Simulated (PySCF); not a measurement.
# Geometry relaxation, with input and output: C₂H₉NSn

- system: C₂H₉NSn (SnH2Me(NHMe)), SMILES [H][Sn]([H])([CH3])[NH]C
- method: B3LYP-D3(BJ)/def2-SVP geometry optimisation from the GFN2-xTB point and Hessian, gas phase (PySCF 2.14.0)

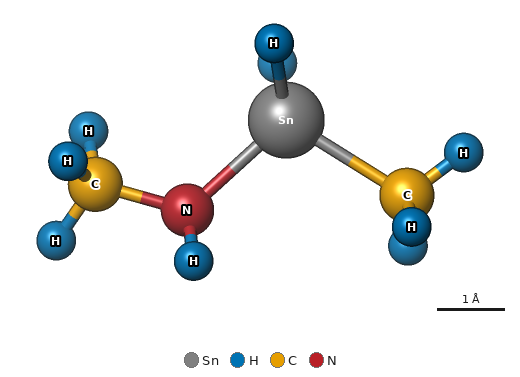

The input geometry (ball-and-stick view, seen on its broad side). Sticks mark near contacts. Bond lengths as drawn: C–H 1.08 to 1.09 Å, C–N 1.45 Å, C–Sn 2.15 Å, H–N 1.01 Å, H–Sn 1.67 to 1.71 Å and N–Sn 2.03 Å.

Input
```
{"job": {"xc": "B3LYP", "basis": "def2-SVP", "kind": "refine"}, "charge": 0, "multiplicity": 1}
Sn     0.645696     0.647184     0.347315
H      0.758296     0.538456     2.014262
H      2.255544     0.596800    -0.212548
C     -0.441495     2.376949    -0.334167
H     -0.004361     3.280466     0.071742
H     -1.471797     2.307842    -0.004975
H     -0.422686     2.440845    -1.416196
N     -0.493651    -0.954483    -0.141065
C     -0.063901    -2.312079     0.120360
H     -0.879494    -0.902696    -1.075323
H      0.717424    -2.665999    -0.559622
H      0.318393    -2.373176     1.136318
H     -0.922347    -2.979632     0.036181
```

The first line tells a small driver script what to run in PySCF; the rest is the geometry in Å.

Hardware: 1 CPU thread, shared host.

Launched with:
```bash
OMP_NUM_THREADS=1 python <driver script> task.json out
```

The program's output
```
step      E/eV     max force
  0     -9541.15331   0.7727
  1     -9541.24031   0.2107
  2     -9541.24133   0.2877
  3     -9541.24419   0.2316
  4     -9541.24520   0.1555
  5     -9541.24621   0.1045
  6     -9541.24673   0.0620
  7     -9541.24703   0.0094
```

Trajectory as extended XYZ (Å, eV, eV/Å), 8 frames, from step=0 to step=7
```
13
Properties=species:S:1:pos:R:3:forces:R:3 step=0 energy=-9541.15331
Sn    0.6457    0.6472    0.3473   -0.0030   0.3710  -0.1230
H     0.7583    0.5385    2.0143   -0.0100   0.0320   0.7720
H     2.2555    0.5968   -0.2125    0.3600  -0.0010  -0.3180
C    -0.4415    2.3769   -0.3342    0.1960  -0.3110   0.0730
H    -0.0044    3.2805    0.0717    0.2670   0.4810   0.2380
H    -1.4718    2.3078   -0.0050   -0.5100  -0.0860   0.1910
H    -0.4227    2.4408   -1.4162    0.0320  -0.0020  -0.5530
N    -0.4937   -0.9545   -0.1411   -0.3400  -0.2060  -0.2370
C    -0.0639   -2.3121    0.1204   -0.1190   0.5400  -0.1020
H    -0.8795   -0.9027   -1.0753   -0.1790   0.1870  -0.2660
H     0.7174   -2.6660   -0.5596    0.3820  -0.3330  -0.2170
H     0.3184   -2.3732    1.1363    0.1820  -0.2160   0.4950
H    -0.9223   -2.9796    0.0362   -0.2590  -0.4560   0.0470
13
Properties=species:S:1:pos:R:3:forces:R:3 step=1 energy=-9541.24031
Sn    0.6458    0.6524    0.3595    0.0750  -0.0090  -0.0080
H     0.7836    0.5607    2.0722   -0.0380   0.0120   0.0420
H     2.2591    0.6068   -0.2984   -0.0840   0.0020  -0.0310
C    -0.4463    2.3928   -0.3212    0.0780  -0.1340   0.0490
H     0.0275    3.3075    0.0471    0.0970   0.1470   0.0690
H    -1.4726    2.3443    0.0552   -0.1570  -0.0270   0.0660
H    -0.4670    2.4223   -1.4154    0.0080  -0.0130  -0.1690
N    -0.5121   -0.9698   -0.1699   -0.0140   0.1960  -0.0760
C    -0.0749   -2.3206    0.1218    0.0260   0.0790  -0.0300
H    -0.8442   -0.9010   -1.1301   -0.0440   0.0540  -0.0320
H     0.7776   -2.6794   -0.4907    0.0510  -0.0910   0.0120
H     0.2288   -2.3895    1.1777    0.0160  -0.0880   0.0730
H    -0.9098   -3.0260   -0.0255   -0.0120  -0.1270   0.0350
13
Properties=species:S:1:pos:R:3:forces:R:3 step=2 energy=-9541.24133
Sn    0.6436    0.6513    0.3563    0.0140  -0.0040  -0.0090
H     0.7643    0.5490    2.0711   -0.0070  -0.0050   0.0030
H     2.2358    0.6135   -0.3338    0.0160   0.0070  -0.0010
C    -0.4457    2.3958   -0.3062   -0.1230   0.1820  -0.0500
H     0.0840    3.3172    0.0020   -0.1220  -0.1860  -0.0770
H    -1.4564    2.3872    0.1441    0.2180   0.0120  -0.1070
H    -0.5384    2.3858   -1.4091    0.0150   0.0150   0.2320
N    -0.5006   -0.9662   -0.2060    0.0050  -0.0540  -0.0150
C    -0.0742   -2.3172    0.1245    0.1250  -0.1210   0.0450
H    -0.8126   -0.9013   -1.1752    0.0190  -0.0110   0.0540
H     0.8289   -2.6892   -0.4265   -0.2330   0.0830   0.1470
H     0.1613   -2.3851    1.2092   -0.0610   0.0050  -0.2660
H    -0.8943   -3.0404   -0.0681    0.1340   0.0770   0.0440
13
Properties=species:S:1:pos:R:3:forces:R:3 step=3 energy=-9541.24419
Sn    0.6485    0.6524    0.3544   -0.0230   0.0160   0.0010
H     0.7616    0.5518    2.0703    0.0230  -0.0060  -0.0120
H     2.2262    0.6146   -0.3585    0.0720   0.0060   0.0140
C    -0.4403    2.3950   -0.3081   -0.0390   0.0740  -0.0200
H     0.0328    3.3121    0.0748   -0.0150  -0.0320  -0.0100
H    -1.4752    2.3403    0.0608    0.0250   0.0010  -0.0040
H    -0.4517    2.4356   -1.4078    0.0000  -0.0030   0.0240
N    -0.4968   -0.9613   -0.2021    0.0190  -0.2040   0.1080
C    -0.0733   -2.3159    0.1268    0.0130  -0.0320  -0.0250
H    -0.8385   -0.8929   -1.1585    0.0040  -0.0280  -0.0260
H     0.7920   -2.7113   -0.4531   -0.0460   0.0790   0.0120
H     0.2103   -2.3809    1.1929   -0.0160   0.0640  -0.0380
H    -0.9000   -3.0390   -0.0096   -0.0180   0.0640  -0.0250
13
Properties=species:S:1:pos:R:3:forces:R:3 step=4 energy=-9541.24520
Sn    0.6455    0.6538    0.3673   -0.0060  -0.0130   0.0090
H     0.7521    0.5641    2.0847   -0.0050   0.0060  -0.0010
H     2.2528    0.6186   -0.2954   -0.0320  -0.0070  -0.0120
C    -0.4428    2.3944   -0.3200    0.0240  -0.0280   0.0030
H     0.0530    3.3139    0.0229    0.0000  -0.0030   0.0000
H    -1.4655    2.3615    0.0807   -0.0090   0.0030   0.0010
H    -0.4840    2.4005   -1.4191   -0.0020   0.0020   0.0050
N    -0.5056   -0.9692   -0.1767   -0.0010   0.1210  -0.0440
C    -0.0709   -2.3225    0.1154   -0.0670   0.0600  -0.0020
H    -0.8483   -0.8924   -1.1331   -0.0160   0.0170  -0.0070
H     0.7744   -2.6915   -0.4958    0.1210  -0.0710  -0.0670
H     0.2385   -2.3954    1.1682    0.0340  -0.0320   0.1180
H    -0.9035   -3.0351   -0.0168   -0.0400  -0.0540  -0.0030
13
Properties=species:S:1:pos:R:3:forces:R:3 step=5 energy=-9541.24621
Sn    0.6518    0.6516    0.3472    0.0180   0.0100  -0.0100
H     0.7895    0.5571    2.0610   -0.0040  -0.0020   0.0090
H     2.2423    0.6132   -0.3544   -0.0250   0.0000   0.0050
C    -0.4450    2.3960   -0.3114    0.0340  -0.0670   0.0210
H     0.0233    3.3083    0.0778    0.0420   0.0730   0.0340
H    -1.4769    2.3342    0.0555   -0.0690  -0.0110   0.0310
H    -0.4544    2.4424   -1.4076    0.0010  -0.0010  -0.0840
N    -0.5052   -0.9672   -0.1877   -0.0020   0.0180  -0.0220
C    -0.0771   -2.3190    0.1295    0.0540  -0.0430   0.0340
H    -0.8399   -0.9003   -1.1480    0.0010  -0.0020   0.0090
H     0.8043   -2.6915   -0.4428   -0.0810   0.0170   0.0560
H     0.1856   -2.3872    1.2024   -0.0240  -0.0120  -0.1010
H    -0.9027   -3.0374   -0.0392    0.0570   0.0220   0.0180
13
Properties=species:S:1:pos:R:3:forces:R:3 step=6 energy=-9541.24673
Sn    0.6453    0.6524    0.3572   -0.0090   0.0000   0.0020
H     0.7622    0.5575    2.0733    0.0050  -0.0010  -0.0040
H     2.2350    0.6108   -0.3357    0.0280   0.0040  -0.0010
C    -0.4416    2.3963   -0.3130   -0.0210   0.0310  -0.0050
H     0.0420    3.3126    0.0572   -0.0120  -0.0210  -0.0090
H    -1.4721    2.3504    0.0689    0.0230   0.0020  -0.0080
H    -0.4645    2.4258   -1.4127   -0.0010  -0.0010   0.0200
N    -0.5027   -0.9661   -0.1911    0.0030  -0.0530   0.0320
C    -0.0716   -2.3187    0.1234   -0.0070   0.0020  -0.0180
H    -0.8454   -0.8965   -1.1477    0.0010  -0.0040  -0.0100
H     0.7924   -2.6985   -0.4641    0.0040   0.0160  -0.0060
H     0.2148   -2.3866    1.1867   -0.0010   0.0160   0.0140
H    -0.8982   -3.0389   -0.0201   -0.0130   0.0100  -0.0080
13
Properties=species:S:1:pos:R:3:forces:R:3 step=7 energy=-9541.24703
Sn    0.6490    0.6524    0.3538    0.0000   0.0000  -0.0010
H     0.7706    0.5562    2.0694    0.0010   0.0000   0.0000
H     2.2427    0.6163   -0.3362   -0.0040   0.0000   0.0000
C    -0.4437    2.3956   -0.3127    0.0020  -0.0060   0.0010
H     0.0377    3.3115    0.0585    0.0040   0.0080   0.0030
H    -1.4726    2.3459    0.0701   -0.0060  -0.0010   0.0040
H    -0.4679    2.4271   -1.4115   -0.0010  -0.0010  -0.0060
N    -0.5023   -0.9667   -0.1908    0.0020   0.0010  -0.0040
C    -0.0745   -2.3192    0.1251    0.0050   0.0060  -0.0040
H    -0.8391   -0.8982   -1.1501    0.0020  -0.0010   0.0060
H     0.7928   -2.6976   -0.4586    0.0010   0.0000   0.0020
H     0.2054   -2.3865    1.1905   -0.0020   0.0020   0.0010
H    -0.9024   -3.0362   -0.0251   -0.0050  -0.0060  -0.0020
```

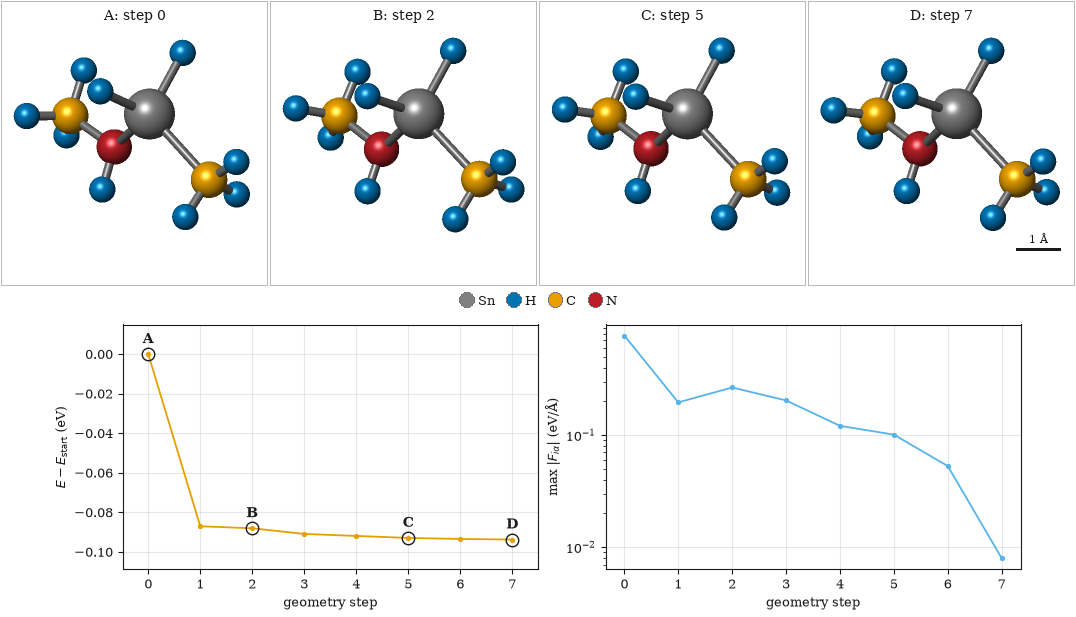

Frames of the relaxation (ball-and-stick view, seen at a tilt) above the curves, on which the letters mark them (steps are counted from 0).

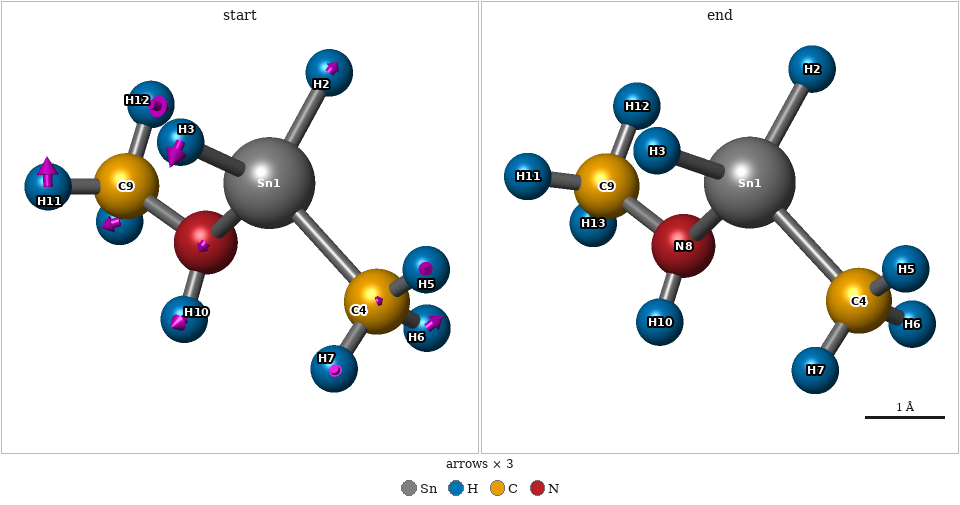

Before (left) and after (right) the relaxation, at one scale (ball-and-stick view, seen at a tilt). The pink arrows give the displacements, magnified 3 times. After 7 geometry steps the energy has fallen by 0.094 eV. The largest force component goes from 0.77 to 0.008 eV/Å. The largest moves after the best rigid fit, 0.13 Å, are those of H3, H11 and H12. By element the largest moves are H 0.13 Å, N 0.05 Å, C 0.03 Å, Sn 0.01 Å. Among the contacts that change: Sn1–H2 1.674 → 1.723 Å, Sn1–N8 2.025 → 2.060 Å, Sn1–H3 1.705 → 1.737 Å, C9–H11 1.095 → 1.112 Å. Among the angles that change: H2–Sn1–H3 105.2° → 109.2°, H3–Sn1–C4 113.4° → 111.0°, H3–Sn1–N8 115.4° → 113.0°. (Atoms are counted from 1 in the order of the input.)

Results in brief

- outcome: converged
- total energy: −350.634364 hartree
- wall time: 1.8 min
- peak memory: 0.55 GiB

Hardware used: one thread of Arm Neoverse N1. The machine was shared with other jobs.
